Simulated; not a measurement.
## Run report: GeH2Cl3OF, nudged elastic band

System: GeH2Cl3OF.
Method: RKS PBE-D4/def2-SVP.

It belongs to a series of runs on one base structure; here: band between the two ends.

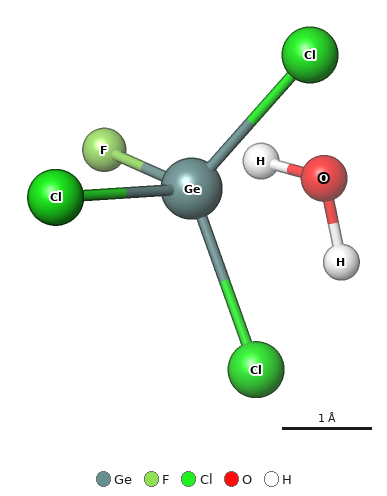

The structure as given in the input (ball-and-stick view, seen at a tilt). Sticks mark near contacts. Bond lengths as drawn: Cl–Ge 2.15 to 2.18 Å, F–Ge 1.76 Å and H–O 0.98 Å.

**Input**
```yaml
crystal:
  periodic: [false, false, false]
  atoms:
    - { symbol: Ge, position_ang: [0.048929, 0.057595, -0.0924] }
    - { symbol: F, position_ang: [0.214747, -0.01745, 1.660007] }
    - { symbol: Cl, position_ang: [2.137753, -0.029934, -0.658967] }
    - { symbol: Cl, position_ang: [-0.624403, 1.928977, -0.89874] }
    - { symbol: Cl, position_ang: [-0.746297, -1.763858, -0.978731] }
    - { symbol: O, position_ang: [-2.227575, 0.061946, 0.858369] }
    - { symbol: H, position_ang: [-2.534527, -0.835309, 0.614952] }
    - { symbol: H, position_ang: [-1.930128, -0.031668, 1.78691] }
basis:
  gaussian: { orbitals: def2-SVP }
hamiltonian:
  xc: pbe
  dispersion: d4
neb:
  order_check: false
  images: 7
  f_tol: 0.05
  max_iterations: 60
  final_atoms:
    - { symbol: Ge, position_ang: [-0.44993497, -0.12988207, -0.48300403] }
    - { symbol: F, position_ang: [-0.34949547, 1.04060972, 2.32856463] }
    - { symbol: Cl, position_ang: [1.53878682, -0.67595642, 0.08467417] }
    - { symbol: Cl, position_ang: [-0.59152644, 1.93229825, -1.00678237] }
    - { symbol: Cl, position_ang: [-1.03746897, -1.36133398, -2.15851429] }
    - { symbol: O, position_ang: [-1.65306313, -0.49431002, 0.80163253] }
    - { symbol: H, position_ang: [-2.10545935, -1.34399593, 0.63204392] }
    - { symbol: H, position_ang: [-1.0133395, 0.40286945, 2.09278543] }
  initial_path:
    images:
      - { positions_ang: [[0.048929, 0.057595, -0.0924], [0.214747, -0.01745, 1.660007], [2.137753, -0.029934, -0.658967], [-0.624403, 1.928977, -0.89874], [-0.746297, -1.763858, -0.978731], [-2.227575, 0.061946, 0.858369], [-2.534527, -0.835309, 0.614952], [-1.930128, -0.031668, 1.78691]] }
      - { positions_ang: [[0.03790335, 0.04276378, -0.06636596], [0.15372829, -0.01212376, 1.75536553], [2.13093141, -0.02408766, -0.66728176], [-0.72472547, 1.8990124, -0.86155368], [-0.81739257, -1.77635962, -0.91907569], [-2.16325005, 0.04712922, 0.80159762], [-2.52753289, -0.78344802, 0.47434185], [-1.75116307, -0.02258736, 1.77437208]] }
      - { positions_ang: [[0.0268777, 0.02793256, -0.04033192], [0.09270958, -0.00679751, 1.85072407], [2.12410981, -0.01824131, -0.67559652], [-0.82504793, 1.86904781, -0.82436735], [-0.88848815, -1.78886123, -0.85942038], [-2.0989251, 0.03231245, 0.74482624], [-2.52053877, -0.73158704, 0.3337317], [-1.57219814, -0.01350672, 1.76183417]] }
      - { positions_ang: [[0.01585205, 0.01310134, -0.01429788], [0.03169087, -0.00147127, 1.9460826], [2.11728822, -0.01239497, -0.68391128], [-0.9253704, 1.83908321, -0.78718103], [-0.95958372, -1.80136285, -0.79976507], [-2.03460015, 0.01749567, 0.68805486], [-2.51354466, -0.67972605, 0.19312155], [-1.39323321, -0.00442608, 1.74929625]] }
      - { positions_ang: [[0.0048264, -0.00172988, 0.01173615], [-0.02932784, 0.00385498, 2.04144113], [2.11046662, -0.00654863, -0.69222604], [-1.02569286, 1.80911862, -0.74999471], [-1.0306793, -1.81386447, -0.74010976], [-1.9702752, 0.0026789, 0.63128348], [-2.50655054, -0.62786507, 0.0525114], [-1.21426828, 0.00465456, 1.73675833]] }
      - { positions_ang: [[-0.10886394, -0.03376792, -0.11194889], [-0.10936974, 0.26304366, 2.11322201], [1.96754667, -0.17390057, -0.49800098], [-0.91715126, 1.83991352, -0.81419162], [-1.03237671, -1.70073185, -1.09471089], [-1.89097218, -0.12156833, 0.67387075], [-2.40627774, -0.80689779, 0.19739453], [-1.16403608, 0.10420828, 1.82576511]] }
      - { positions_ang: [[-0.22255429, -0.06580597, -0.23563394], [-0.18941165, 0.52223235, 2.18500288], [1.82462672, -0.34125252, -0.30377593], [-0.80860965, 1.87070843, -0.87838854], [-1.03407413, -1.58759922, -1.44931203], [-1.81166917, -0.24581556, 0.71645801], [-2.30600494, -0.9859305, 0.34227766], [-1.11380389, 0.203762, 1.91477188]] }
      - { positions_ang: [[-0.33624463, -0.09784402, -0.35931899], [-0.26945356, 0.78142103, 2.25678376], [1.68170677, -0.50860447, -0.10955088], [-0.70006804, 1.90150334, -0.94258545], [-1.03577155, -1.4744666, -1.80391316], [-1.73236615, -0.37006279, 0.75904527], [-2.20573214, -1.16496322, 0.48716079], [-1.0635717, 0.30331572, 2.00377866]] }
      - { positions_ang: [[-0.44993497, -0.12988207, -0.48300403], [-0.34949547, 1.04060972, 2.32856463], [1.53878682, -0.67595642, 0.08467417], [-0.59152644, 1.93229825, -1.00678237], [-1.03746897, -1.36133398, -2.15851429], [-1.65306313, -0.49431002, 0.80163253], [-2.10545935, -1.34399593, 0.63204392], [-1.0133395, 0.40286945, 2.09278543]] }
```

Run on 4 threads of Arm Neoverse V2, 24 GiB of memory available, shared host.

Run as:
```bash
dft run input.yaml --threads 4 --pin off --max-ram 5120MiB --backend cpu --events-out ev --progress --plain --runs-dir out
```

**Output**
```
Engine: dft, aarch64-unknown-linux-gnu
Functional definition: PBE
  parameter kappa = 0.804
  parameter beta = 0.06672455060314922
  exchange = pbe_x(kappa = kappa, mu = beta*pi^2/3)
  correlation = pbe_c(beta = beta)
1343 factors; their error is unknown
mean field evaluation 1: about -98829.5645 eV, gradient 6.3e1 eV
mean field evaluation 2: about -98776.3586 eV, gradient 1.6e2 eV
mean field evaluation 4: about -98835.6728 eV, gradient 1.3e1 eV
mean field evaluation 8: about -98835.9644 eV, gradient 7.3e-2 eV
mean field evaluation 16: about -98835.8823 eV, gradient 4.3e-5 eV
mean field -98835.88228423 eV, -3632.1516805784 hartree, gradient 4.3e-5 eV, S^2 0.000000; 0 other end points of the search recorded, 0 dependent functions left out
the calculation of the forces begins
reference -98835.88231544 eV, -3632.1516817252 hartree; 51, 51 occupied and 73, 73 virtual orbitals, 1343 factors
1343 factors; their error is unknown
mean field evaluation 32: about -98835.6272 eV, gradient 1.2e-4 eV
mean field -98835.62718200 eV, -3632.1423057444 hartree, gradient 3.8e-5 eV, S^2 0.000000; 0 other end points of the search recorded, 0 dependent functions left out
[... from here on the field's lines of each further geometry are left out, up to the last ...]
NEB iter   1: max|band force component| = 3.491e0 eV/Å  barrier→ = 3.0927 eV  barrier← = 2.8350 eV  Δτ_max = 0.1963 Å  (268 SCF iters)
NEB iter   2: max|band force component| = 2.845e0 eV/Å  barrier→ = 1.7608 eV  barrier← = 1.5031 eV  Δτ_max = 0.2000 Å  (236 SCF iters)
NEB iter   3: max|band force component| = 1.768e0 eV/Å  barrier→ = 1.0040 eV  barrier← = 0.7463 eV  Δτ_max = 0.1921 Å  (217 SCF iters)
NEB iter   4: max|band force component| = 1.028e0 eV/Å  barrier→ = 0.8147 eV  barrier← = 0.5570 eV  Δτ_max = 0.1945 Å  (203 SCF iters)
NEB iter   5: max|band force component| = 7.739e-1 eV/Å  barrier→ = 0.7793 eV  barrier← = 0.5216 eV  Δτ_max = 0.1943 Å  (200 SCF iters)
NEB iter   6: max|band force component| = 5.672e-1 eV/Å  barrier→ = 0.7499 eV  barrier← = 0.4922 eV  Δτ_max = 0.0886 Å  (201 SCF iters)
NEB iter   7: max|band force component| = 2.575e-1 eV/Å  barrier→ = 0.7027 eV  barrier← = 0.4450 eV  CI = image 4  Δτ_max = 0.1589 Å  (196 SCF iters)
NEB iter   8: max|band force component| = 1.687e-1 eV/Å  barrier→ = 0.6893 eV  barrier← = 0.4316 eV  CI = image 4  Δτ_max = 0.1227 Å  (193 SCF iters)
NEB iter   9: max|band force component| = 2.177e-1 eV/Å  barrier→ = 0.6733 eV  barrier← = 0.4156 eV  CI = image 4  Δτ_max = 0.0614 Å  (191 SCF iters)
NEB iter  10: max|band force component| = 2.237e-1 eV/Å  barrier→ = 0.6639 eV  barrier← = 0.4062 eV  CI = image 4  Δτ_max = 0.0310 Å  (193 SCF iters)
NEB iter  11: max|band force component| = 8.795e-2 eV/Å  barrier→ = 0.6604 eV  barrier← = 0.4027 eV  CI = image 4  Δτ_max = 0.0617 Å  (190 SCF iters)
NEB iter  12: max|band force component| = 6.486e-2 eV/Å  barrier→ = 0.6542 eV  barrier← = 0.3965 eV  CI = image 4  Δτ_max = 0.0617 Å  (189 SCF iters)
NEB iter  13: max|band force component| = 6.889e-2 eV/Å  barrier→ = 0.6499 eV  barrier← = 0.3922 eV  CI = image 4  Δτ_max = 0.0310 Å  (190 SCF iters)
NEB iter  14: max|band force component| = 7.145e-2 eV/Å  barrier→ = 0.6485 eV  barrier← = 0.3908 eV  CI = image 4  Δτ_max = 0.0154 Å  (189 SCF iters)
NEB iter  15: max|band force component| = 5.432e-2 eV/Å  barrier→ = 0.6479 eV  barrier← = 0.3902 eV  CI = image 4  Δτ_max = 0.0309 Å  (194 SCF iters)
NEB iter  16: max|band force component| = 4.978e-2 eV/Å  barrier→ = 0.6471 eV  barrier← = 0.3894 eV  CI = image 4  Δτ_max = 0.0309 Å  (362 SCF iters)
NEB iter  17: max|band force component| = 7.751e-2 eV/Å  barrier→ = 0.6477 eV  barrier← = 0.3900 eV  CI = image 4  Δτ_max = 0.0154 Å  (29 SCF iters)
NEB iter  18: max|band force component| = 6.524e-2 eV/Å  barrier→ = 0.6466 eV  barrier← = 0.3889 eV  CI = image 4  Δτ_max = 0.0154 Å  (194 SCF iters)
NEB iter  19: max|band force component| = 5.029e-2 eV/Å  barrier→ = 0.6464 eV  barrier← = 0.3887 eV  CI = image 4  Δτ_max = 0.0147 Å  (192 SCF iters)
the calculation of the forces begins
reference -98835.60947539 eV, -3632.1416550385 hartree; 51, 51 occupied and 73, 73 virtual orbitals, 1343 factors
1343 factors; their error is unknown
mean field -98835.23701768 eV, -3632.1279674699 hartree, gradient 1.3e-5 eV, S^2 0.000000; 1 other end points of the search recorded, 0 dependent functions left out
the calculation of the forces begins
reference -98835.23704717 eV, -3632.1279685536 hartree; 51, 51 occupied and 73, 73 virtual orbitals, 1343 factors
NEB iter  20: max|band force component| = 3.393e-2 eV/Å  barrier→ = 0.6463 eV  barrier← = 0.3886 eV  CI = image 4  Δτ_max = 0.0000 Å  (368 SCF iters)
```

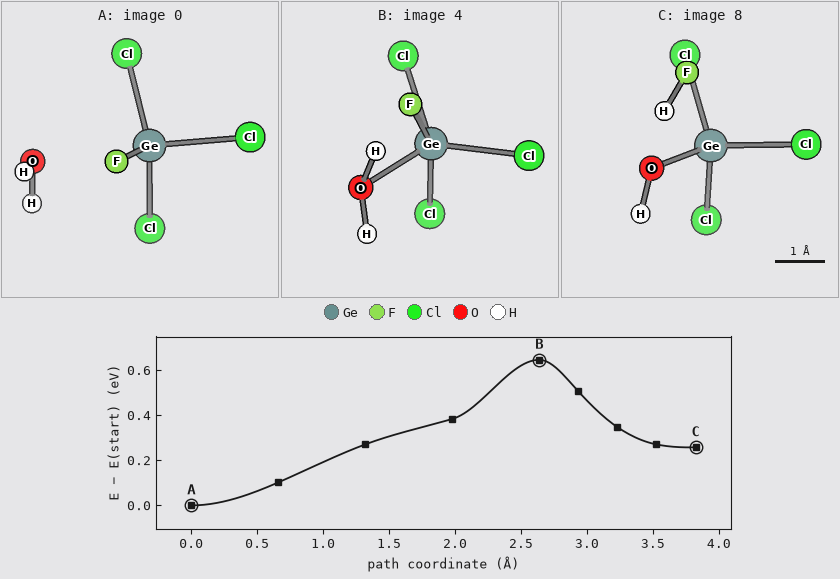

Images of the last band (counted from 0; ball-and-stick, seen at a tilt) above the energy along the path; the line is a cubic interpolation that uses the forces. The highest image is number 4, 0.646 eV above the start and 0.389 eV above the end (the climbing image); the end lies 0.258 eV above the start. The path is 3.82 Å long. The band converged in 20 iterations.

```
Total energy: -98835.52047276 eV, -3632.1383842522 hartree
Atom 0 at    -0.363130     0.086194    -0.215589 Å, force     0.004350     0.001400    -0.006862 eV/Å
Atom 1 at    -0.239184     0.882239     1.659697 Å, force     0.000493    -0.003357     0.003716 eV/Å
Atom 2 at     1.602494    -0.751175     0.098919 Å, force     0.000382     0.000832    -0.001619 eV/Å
Atom 3 at    -0.558454     2.052599    -1.054032 Å, force    -0.000512    -0.000330     0.002647 eV/Å
Atom 4 at    -1.071753    -1.206098    -1.844039 Å, force     0.001577    -0.002865     0.001290 eV/Å
Atom 5 at    -1.848794    -0.439149     0.932994 Å, force    -0.014041     0.005467    -0.002936 eV/Å
Atom 6 at    -1.980058    -1.406705     1.000276 Å, force     0.005003    -0.001237     0.003712 eV/Å
Atom 7 at    -1.202623     0.152395     1.713174 Å, force     0.002748     0.000090     0.000052 eV/Å
Dipole moment:    -0.315051    -0.372998     0.341539 e Å
this run last wrote the band of iteration 20 to [file]; this run last wrote the band within `neb.f_tol` of iteration 16 to [file]
```

**The last band as extended XYZ (Å, eV, eV/Å)**
```
8
Properties=species:S:1:pos:R:3:forces:R:3 image=0 energy=-98836.16674
Ge    0.0489    0.0576   -0.0924    0.0019   0.0029   0.0047
F     0.2147   -0.0175    1.6600    0.0016  -0.0006  -0.0026
Cl    2.1378   -0.0299   -0.6590   -0.0001  -0.0009  -0.0006
Cl   -0.6244    1.9290   -0.8987   -0.0009  -0.0006  -0.0003
Cl   -0.7463   -1.7639   -0.9787   -0.0005  -0.0009  -0.0008
O    -2.2276    0.0619    0.8584   -0.0005  -0.0020  -0.0002
H    -2.5345   -0.8353    0.6150    0.0002   0.0007  -0.0008
H    -1.9301   -0.0317    1.7869   -0.0016   0.0014   0.0006
8
Properties=species:S:1:pos:R:3:forces:R:3 image=1 energy=-98836.06479
Ge   -0.0272    0.1057   -0.1033    0.0287  -0.0165   0.0027
F     0.1345    0.2838    1.6551    0.0315  -0.1255   0.0188
Cl    2.0769   -0.2679   -0.4735    0.0448   0.0942  -0.0822
Cl   -0.5672    1.9840   -0.9824   -0.0253  -0.0184   0.0345
Cl   -0.8705   -1.5819   -1.2181    0.0399  -0.0783   0.0840
O    -2.1894   -0.0873    0.8775   -0.0348   0.0598  -0.0134
H    -2.3726   -1.0408    0.7411   -0.0449   0.0630  -0.0349
H    -1.8460   -0.0253    1.7950   -0.0399   0.0216  -0.0095
8
Properties=species:S:1:pos:R:3:forces:R:3 image=2 energy=-98835.89599
Ge   -0.1054    0.1525   -0.1169    0.0303  -0.0099   0.0091
F     0.0571    0.6150    1.6054    0.0436  -0.0811   0.0226
Cl    1.9630   -0.4943   -0.2695    0.0626   0.0728  -0.0808
Cl   -0.5192    2.0249   -1.0801   -0.0202  -0.0163   0.0188
Cl   -0.9696   -1.3989   -1.4309    0.0262  -0.0630   0.0687
O    -2.0964   -0.2416    0.9202   -0.0338   0.0456  -0.0066
H    -2.2487   -1.2065    0.8395   -0.0509   0.0504  -0.0397
H    -1.7423   -0.0808    1.8238   -0.0577   0.0015   0.0080
8
Properties=species:S:1:pos:R:3:forces:R:3 image=3 energy=-98835.78311
Ge   -0.2018    0.1894   -0.1505    0.0566   0.0435   0.0270
F    -0.0698    0.8655    1.5324    0.0588  -0.0074  -0.0481
Cl    1.7801   -0.6901   -0.0446    0.0510   0.0195  -0.0518
Cl   -0.4883    2.0716   -1.1533    0.0122   0.0076  -0.0330
Cl   -1.0506   -1.2278   -1.6295    0.0024  -0.0027   0.0666
O    -1.9776   -0.3896    0.9583   -0.0345   0.0163   0.0161
H    -2.0840   -1.3631    0.9694   -0.0273   0.0081  -0.0046
H    -1.5694   -0.0856    1.8091   -0.1192  -0.0849   0.0278
8
Properties=species:S:1:pos:R:3:forces:R:3 image=4 energy=-98835.52044
Ge   -0.3631    0.0862   -0.2156    0.0043   0.0014  -0.0069
F    -0.2392    0.8822    1.6597    0.0005  -0.0034   0.0037
Cl    1.6025   -0.7512    0.0989    0.0004   0.0008  -0.0016
Cl   -0.5585    2.0526   -1.0540   -0.0005  -0.0003   0.0026
Cl   -1.0718   -1.2061   -1.8440    0.0016  -0.0029   0.0013
O    -1.8488   -0.4391    0.9330   -0.0140   0.0055  -0.0029
H    -1.9801   -1.4067    1.0003    0.0050  -0.0012   0.0037
H    -1.2026    0.1524    1.7132    0.0027   0.0001   0.0001
8
Properties=species:S:1:pos:R:3:forces:R:3 image=5 energy=-98835.66020
Ge   -0.4210    0.0137   -0.2664   -0.1285  -0.1760  -0.1283
F    -0.2706    0.9058    1.7796   -0.0505   0.0844   0.2558
Cl    1.5613   -0.7468    0.1233   -0.0895   0.0362   0.0315
Cl   -0.5481    2.0247   -1.0074   -0.0220  -0.0812   0.0735
Cl   -1.0683   -1.2279   -1.9291   -0.0045  -0.0843  -0.1679
O    -1.8217   -0.4594    0.8845    0.0418  -0.0152  -0.1019
H    -2.0053   -1.4186    0.9073   -0.0172  -0.0520  -0.1679
H    -1.0879    0.2788    1.7996    0.2704   0.2880   0.2053
8
Properties=species:S:1:pos:R:3:forces:R:3 image=6 energy=-98835.81911
Ge   -0.4588   -0.0435   -0.3390   -0.0546  -0.1071  -0.1241
F    -0.2672    0.9556    1.9370    0.0101   0.0981   0.1994
Cl    1.5219   -0.7372    0.1296   -0.0554   0.0067   0.0141
Cl   -0.5671    2.0039   -0.9498   -0.0322  -0.0557   0.0315
Cl   -1.0637   -1.2403   -2.0404   -0.0009  -0.0563  -0.1114
O    -1.7805   -0.4831    0.8456    0.0470  -0.0046  -0.0307
H    -2.0209   -1.4292    0.7938   -0.0111  -0.0050  -0.1216
H    -1.0251    0.3441    1.9145    0.0970   0.1239   0.1426
8
Properties=species:S:1:pos:R:3:forces:R:3 image=7 energy=-98835.89603
Ge   -0.4702   -0.0942   -0.4221   -0.0074  -0.0240  -0.0431
F    -0.2883    1.0162    2.1301   -0.0030   0.0301   0.0848
Cl    1.5065   -0.7175    0.1236   -0.0099  -0.0009  -0.0069
Cl   -0.5938    1.9709   -0.9425   -0.0110  -0.0197  -0.0010
Cl   -1.0472   -1.2854   -2.1321   -0.0015  -0.0197  -0.0331
O    -1.7246   -0.4955    0.8148    0.0202  -0.0011  -0.0191
H    -2.0436   -1.4131    0.7030   -0.0070   0.0073  -0.0239
H    -1.0002    0.3888    2.0166    0.0196   0.0281   0.0423
8
Properties=species:S:1:pos:R:3:forces:R:3 image=8 energy=-98835.90904
Ge   -0.4499   -0.1299   -0.4830   -0.0046   0.0036  -0.0060
F    -0.3495    1.0406    2.3286    0.0003  -0.0035  -0.0030
Cl    1.5388   -0.6760    0.0847   -0.0006  -0.0036   0.0035
Cl   -0.5915    1.9323   -1.0068    0.0014   0.0014   0.0011
Cl   -1.0375   -1.3613   -2.1585    0.0017  -0.0002   0.0006
O    -1.6531   -0.4943    0.8016   -0.0137   0.0062   0.0004
H    -2.1055   -1.3440    0.6320    0.0104  -0.0086  -0.0003
H    -1.0133    0.4029    2.0928    0.0051   0.0048   0.0037
```

**Results in brief**

| quantity | value |
| --- | --- |
| outcome | converged |
| highest image above the start | 0.646 eV |
| highest image above the end | 0.389 eV |
| wall time | 3.4 min (CPU time 13 min) |
| peak memory | 0.19 GiB |

**Remarks**

Whether the highest image is a saddle point, and of what order, was not checked.
